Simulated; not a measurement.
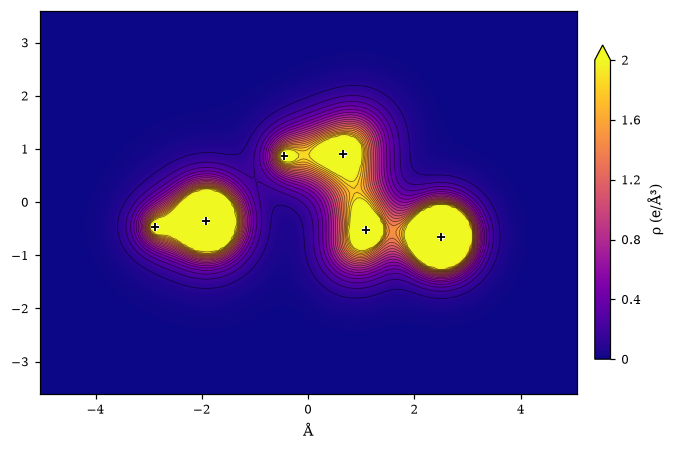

The total electron density on a plane through atoms (crosses mark nuclei in the plane).

These are results of RKS PBE0-D4/def2-TZVPPD, not measurements.

Candidates:
A. SiH4···H4OSi
B. FO2Si (charge −1)
C. C2H5F···OH (charge −1)

Which system is this?

Candidate C: C2H5F···OH on the plane of atoms F1, C2 and C3, which holds F, C, H and O. O5···H4 (1.92 Å): the density falls to about 0.2 e/Å³ on the way. C–F (1.42 Å): ρ is about 1.8 e/Å³ halfway, with its minimum of 1.5 e/Å³ about 0.5 Å from C.

Timing: 3 timed runs behind this (inputs of 4 to 11 atoms) took 3.5 to 5.5 s of wall time each, on 2 to 4 threads of Arm Neoverse N1 or Intel Xeon at 2.5 GHz. The hosts were shared, and the program was a development build.
